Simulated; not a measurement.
# C2H2Cl2F2: harmonic frequencies at the relaxed geometry

Aim: harmonic frequencies at the relaxed geometry, for C2H2Cl2F2, run from a script. SMILES: FC(F)(Cl)CCl.

Program: an electronic-structure code, driven from Python. Level of theory: r2SCAN/def2-SVP. These are calculated values, not measurements.

## 1. The system

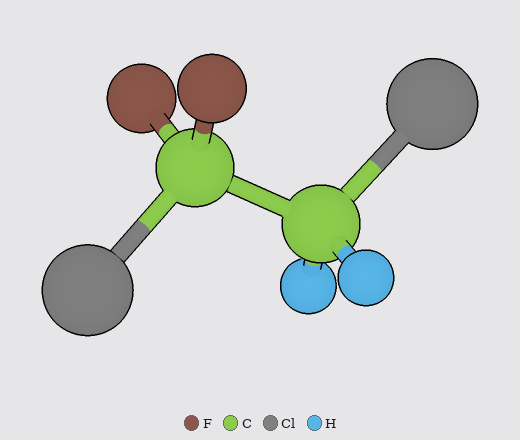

The starting structure, viewed from a chosen angle; fluorine brown, carbon green, chlorine grey, hydrogen blue.

The script holds or builds the structure itself.

## 2. The script

freq.py

```python
import itertools
import warnings

import dft as az
from ase.data import atomic_numbers, covalent_radii
import numpy as np

warnings.simplefilter("ignore", az.DeckWarning)

mol = (
    az.Crystal.molecule()
    .atom("F", [-1.2465, 0.4168, 1.1563])
    .atom("C", [-0.7404, 0.0755, -0.055])
    .atom("F", [-1.0243, 1.0908, -0.9086])
    .atom("Cl", [-1.5591, -1.3969, -0.6238])
    .atom("C", [0.7614, -0.149, 0.0333])
    .atom("Cl", [1.6293, 1.3088, 0.6026])
    .atom("H", [0.999, -0.9484, 0.7413])
    .atom("H", [1.1806, -0.3976, -0.946])
)

setup = mol.calculation().basis(gaussian="def2-SVP").functional("r2SCAN")
symbols = [site.symbol for site in mol.cartesian_sites]
start = np.array([site.position_ang for site in mol.cartesian_sites], dtype=float)
def progress(event):
    if event["event"] == "relax_step":
        row = event["data"]
        print(f"step {row['step']:3d}  E = {row['lagrangian_ev']:.6f} eV  largest force component {row['allowed_force_max_ev_ang']:.4f} eV/A")


data = setup.relax(force_tolerance=0.003).session().plan().execute(on_event=progress).report
end = np.array(data["positions_ang"])

radius = [covalent_radii[atomic_numbers[s]] for s in symbols]
span = lambda where, i, j: np.linalg.norm(where[i] - where[j])
bonded = [(i, j) for i, j in itertools.combinations(range(len(symbols)), 2) if min(span(start, i, j), span(end, i, j)) < 1.2 * (radius[i] + radius[j])]
print("pair        before    after (A)")
for i, j in bonded:
    print(f"{symbols[i]}{i}-{symbols[j]}{j}".ljust(10), f"{span(start, i, j):8.4f} {span(end, i, j):8.4f}")
for first, second in list(itertools.combinations(bonded, 2)):
    shared = set(first) & set(second)
    if shared and symbols[(j := shared.pop())] != "H":
        i, k = sorted((set(first) | set(second)) - {j})
        u, v = end[i] - end[j], end[k] - end[j]
        angle = np.degrees(np.arccos(np.clip(u @ v / np.linalg.norm(u) / np.linalg.norm(v), -1, 1)))
        print(f"final angle {symbols[i]}{i}-{symbols[j]}{j}-{symbols[k]}{k}: {angle:.2f} deg")

minimum = az.Crystal.molecule()
for symbol, place in zip(symbols, end):
    minimum = minimum.atom(symbol, place.tolist())
vibrating = (
    minimum.calculation()
    .basis(gaussian="def2-SVP")
    .functional("r2SCAN")
    .phonons(temperatures=(298.15, 498.15, 100))
)
vib = vibrating.run().report["vibrations"]
sums = vib["harmonic_sums"]
modes = [m["omega_inv_cm"] for m in sums["modes_at_gamma"] if m["rigid_motion"] == "no"]
print("frequencies (1/cm):", " ".join(f"{w:.0f}" for w in modes))
print("imaginary modes:", sum(w < 0 for w in modes), " zero-point energy:", round(sums["zero_point_energy_ev"], 4), "eV")
print("T (K)   F_vib (eV)   S_vib (meV/K)   C_vib (meV/K)")
for row in zip(sums["temperatures_k"], sums["vibrational_free_energy_ev"], vib["entropy_ev_per_k"], vib["heat_capacity_ev_per_k"]):
    print(f"{row[0]:6.1f} {row[1]:11.4f} {1000 * row[2]:13.4f} {1000 * row[3]:15.4f}")

heavier = vibrating.phonons(masses={"H": 2.014102}).run().report["vibrations"]["harmonic_sums"]
print("deuterated (1/cm):", " ".join(f"{m['omega_inv_cm']:.0f}" for m in heavier["modes_at_gamma"] if m["rigid_motion"] == "no"))
print("zero-point energy falls by", round(sums["zero_point_energy_ev"] - heavier["zero_point_energy_ev"], 4), "eV")
```

## 3. What the engine is handed

The package turns the script's settings into the engine's input (first run):

```yaml
crystal:
  periodic: [false, false, false]
  atoms:
    - { symbol: F, position_ang: [-1.2465, 0.4168, 1.1563] }
    - { symbol: C, position_ang: [-0.7404, 0.0755, -0.055] }
    - { symbol: F, position_ang: [-1.0243, 1.0908, -0.9086] }
    - { symbol: Cl, position_ang: [-1.5591, -1.3969, -0.6238] }
    - { symbol: C, position_ang: [0.7614, -0.149, 0.0333] }
    - { symbol: Cl, position_ang: [1.6293, 1.3088, 0.6026] }
    - { symbol: H, position_ang: [0.999, -0.9484, 0.7413] }
    - { symbol: H, position_ang: [1.1806, -0.3976, -0.946] }
basis:
  gaussian:
    orbitals: def2-SVP
hamiltonian:
  xc: r2scan
relax:
  f_tol: 0.003
```

## 4. Running it

Run with:

```sh
> python freq.py
```

Standard output:

```text
step   1  E = -32566.964224 eV  largest force component 0.9683 eV/A
step   2  E = -32566.991659 eV  largest force component 0.5427 eV/A
step   3  E = -32566.998086 eV  largest force component 0.2046 eV/A
step   4  E = -32566.998916 eV  largest force component 0.0855 eV/A
step   5  E = -32566.999556 eV  largest force component 0.0165 eV/A
step   6  E = -32566.999589 eV  largest force component 0.0079 eV/A
step   7  E = -32566.999590 eV  largest force component 0.0022 eV/A
pair        before    after (A)
F0-C1        1.3564   1.3365
C1-F2        1.3565   1.3365
C1-Cl3       1.7781   1.8033
C1-C4        1.5211   1.5160
C4-Cl5       1.7896   1.7841
C4-H6        1.0940   1.0977
C4-H7        1.0939   1.0977
final angle F0-C1-F2: 107.96 deg
final angle F0-C1-Cl3: 108.63 deg
final angle F0-C1-C4: 111.66 deg
final angle F2-C1-Cl3: 108.63 deg
final angle F2-C1-C4: 111.66 deg
final angle Cl3-C1-C4: 108.22 deg
final angle C1-C4-Cl5: 110.82 deg
final angle C1-C4-H6: 109.07 deg
final angle C1-C4-H7: 109.07 deg
final angle Cl5-C4-H6: 108.97 deg
final angle Cl5-C4-H7: 108.97 deg
final angle H6-C4-H7: 109.92 deg
frequencies (1/cm): 106 171 283 328 419 419 563 757 793 908 954 1112 1248 1284 1309 1433 3107 3191
imaginary modes: 0  zero-point energy: 1.1396 eV
T (K)   F_vib (eV)   S_vib (meV/K)   C_vib (meV/K)
 298.1      1.0766        0.5091          0.6186
 398.1      1.0154        0.7124          0.7893
 498.1      0.9344        0.9044          0.9236
deuterated (1/cm): 99 170 280 308 389 419 548 722 764 766 834 876 1032 1090 1226 1277 2260 2374
zero-point energy falls by 0.1828 eV
```

Wall time 2.7 min (1 thread of Intel Xeon Platinum 8488C (Sapphire Rapids), shared host); peak memory 0.25 GiB.

## 5. What changed from run to run

The engine's inputs for the other runs:

Run 2, against run 1:

```diff
@@ -4,8 +4,8 @@
-    - { symbol: F, position_ang: [-1.2465, 0.4168, 1.1563] }
-    - { symbol: C, position_ang: [-0.7404, 0.0755, -0.055] }
-    - { symbol: F, position_ang: [-1.0243, 1.0908, -0.9086] }
-    - { symbol: Cl, position_ang: [-1.5591, -1.3969, -0.6238] }
-    - { symbol: C, position_ang: [0.7614, -0.149, 0.0333] }
-    - { symbol: Cl, position_ang: [1.6293, 1.3088, 0.6026] }
-    - { symbol: H, position_ang: [0.999, -0.9484, 0.7413] }
-    - { symbol: H, position_ang: [1.1806, -0.3976, -0.946] }
+    - { symbol: F, position_ang: [-1.2375691251569005, 0.4214372064267077, 1.1473669306514658] }
+    - { symbol: C, position_ang: [-0.72490486400111, 0.10186819343257086, -0.0447590534163447] }
+    - { symbol: F, position_ang: [-1.0175178394413047, 1.088793051082941, -0.8970913635198983] }
+    - { symbol: Cl, position_ang: [-1.5139877425339408, -1.412645587233541, -0.624060348181009] }
+    - { symbol: C, position_ang: [0.7690132725555326, -0.1431368822632376, 0.03606085354584708] }
+    - { symbol: Cl, position_ang: [1.6213829710805276, 1.317428151136036, 0.6045604767677226] }
+    - { symbol: H, position_ang: [0.9603088262126483, -0.964314103658505, 0.7389668903258645] }
+    - { symbol: H, position_ang: [1.143274501284548, -0.4094300289229724, -0.9609443861736482] }
@@ -17,2 +17,5 @@
-relax:
-  f_tol: 0.003
+phonons:
+  temperatures:
+    t_min: 298.15
+    t_max: 498.15
+    t_step: 100.0
```

Run 3, against run 1:

```diff
@@ -4,8 +4,8 @@
-    - { symbol: F, position_ang: [-1.2465, 0.4168, 1.1563] }
-    - { symbol: C, position_ang: [-0.7404, 0.0755, -0.055] }
-    - { symbol: F, position_ang: [-1.0243, 1.0908, -0.9086] }
-    - { symbol: Cl, position_ang: [-1.5591, -1.3969, -0.6238] }
-    - { symbol: C, position_ang: [0.7614, -0.149, 0.0333] }
-    - { symbol: Cl, position_ang: [1.6293, 1.3088, 0.6026] }
-    - { symbol: H, position_ang: [0.999, -0.9484, 0.7413] }
-    - { symbol: H, position_ang: [1.1806, -0.3976, -0.946] }
+    - { symbol: F, position_ang: [-1.2375691251569005, 0.4214372064267077, 1.1473669306514658] }
+    - { symbol: C, position_ang: [-0.72490486400111, 0.10186819343257086, -0.0447590534163447] }
+    - { symbol: F, position_ang: [-1.0175178394413047, 1.088793051082941, -0.8970913635198983] }
+    - { symbol: Cl, position_ang: [-1.5139877425339408, -1.412645587233541, -0.624060348181009] }
+    - { symbol: C, position_ang: [0.7690132725555326, -0.1431368822632376, 0.03606085354584708] }
+    - { symbol: Cl, position_ang: [1.6213829710805276, 1.317428151136036, 0.6045604767677226] }
+    - { symbol: H, position_ang: [0.9603088262126483, -0.964314103658505, 0.7389668903258645] }
+    - { symbol: H, position_ang: [1.143274501284548, -0.4094300289229724, -0.9609443861736482] }
@@ -17,2 +17,7 @@
-relax:
-  f_tol: 0.003
+phonons:
+  temperatures:
+    t_min: 298.15
+    t_max: 498.15
+    t_step: 100.0
+  masses:
+    - { species: H, mass: 2.014102 }
```

Lines on the test bed's own set-up are left out of the output.

## 6. The engine's runs

One row for each of the 3 runs:

| run | kind of run | energy from run 1 (eV) | SCF cycles in all | CPU time (s) |
| --- | --- | --- | --- | --- |
| 1 | relaxation | 0.0000 | 74 | 33 |
| 2 | phonons | 0.0000 | 199 | 66 |
| 3 | phonons | 0.0000 | 199 | 66 |

## 7. How the relaxation of run 1 went

Relaxation path:

| step | E - E(step 1) (eV) | largest force component (eV/Å) |
| --- | --- | --- |
| 1 | 0.0000 | 0.9683 |
| 2 | -0.0274 | 0.5427 |
| 3 | -0.0339 | 0.2046 |
| 4 | -0.0347 | 0.0855 |
| 5 | -0.0353 | 0.0165 |
| 6 | -0.0354 | 0.0079 |
| 7 | -0.0354 | 0.0022 |

Step 1 is the start.

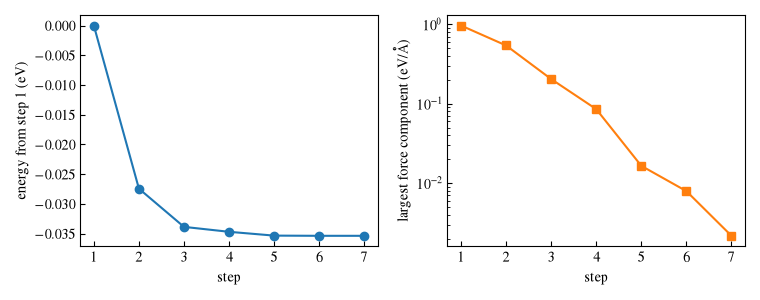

Energy and largest force along the relaxation.

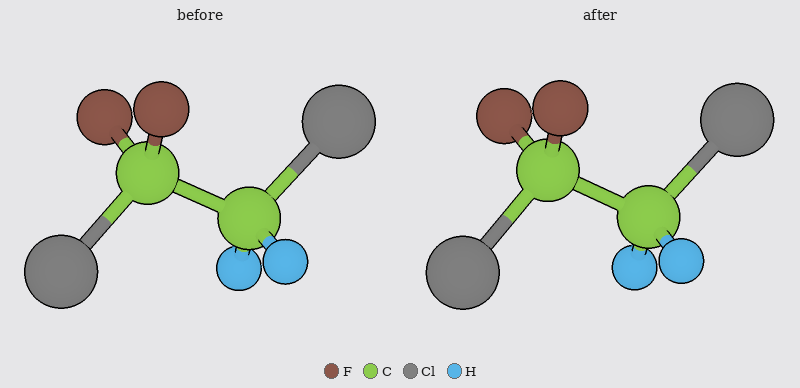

Before and after, at one scale.

Before: Bond lengths: F1–C2 1.356 Å, C2–F3 1.356 Å, C2–Cl4 1.778 Å, C2–C5 1.521 Å, C5–Cl6 1.790 Å, C5–H7 1.094 Å, C5–H8 1.094 Å. Angles: F1–C2–F3 107.2°, F1–C2–Cl4 108.8°, F1–C2–C5 110.7°, F3–C2–Cl4 108.8°, F3–C2–C5 110.7°, Cl4–C2–C5 110.5°, C2–C5–Cl6 112.2°, C2–C5–H7 111.1°, C2–C5–H8 111.1°, Cl6–C5–H7 106.5°, Cl6–C5–H8 106.5°, H7–C5–H8 109.3°.

After: Bond lengths: F1–C2 1.336 Å, C2–F3 1.336 Å, C2–Cl4 1.803 Å, C2–C5 1.516 Å, C5–Cl6 1.784 Å, C5–H7 1.098 Å, C5–H8 1.098 Å. Angles: F1–C2–F3 108.0°, F1–C2–Cl4 108.6°, F1–C2–C5 111.7°, F3–C2–Cl4 108.6°, F3–C2–C5 111.7°, Cl4–C2–C5 108.2°, C2–C5–Cl6 110.8°, C2–C5–H7 109.1°, C2–C5–H8 109.1°, Cl6–C5–H7 109.0°, Cl6–C5–H8 109.0°, H7–C5–H8 109.9°.

## 8. Harmonic frequencies

Frequencies (cm⁻¹; negative: imaginary): 106, 171, 283, 328, 419, 419, 563, 757, 793, 908, 954, 1112, 1248, 1284, 1309, 1433, 3107, 3191.

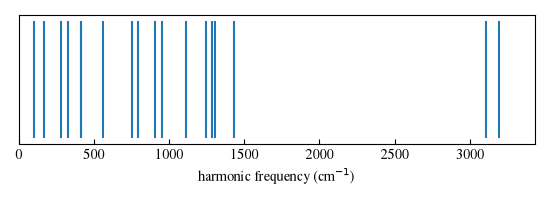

The harmonic frequencies as lines of equal height (no intensities).

## 9. Outcome

```
         quantity      value
    runs compared          3
highest frequency  3191 cm⁻¹
  imaginary modes          0
zero-point energy   1.140 eV
```

In words: Run 1: The relaxation took 6 moves; the largest shift is 0.048 Å, of atom 4 (Cl). All frequencies are real, so the geometry is a minimum. The values are harmonic; measured fundamentals also hold anharmonic shifts, mostly downward for stretches. The frequencies are harmonic and unscaled, in a modest basis. The result belongs to the one conformer reached from this start, and soft torsions count as harmonic oscillators.
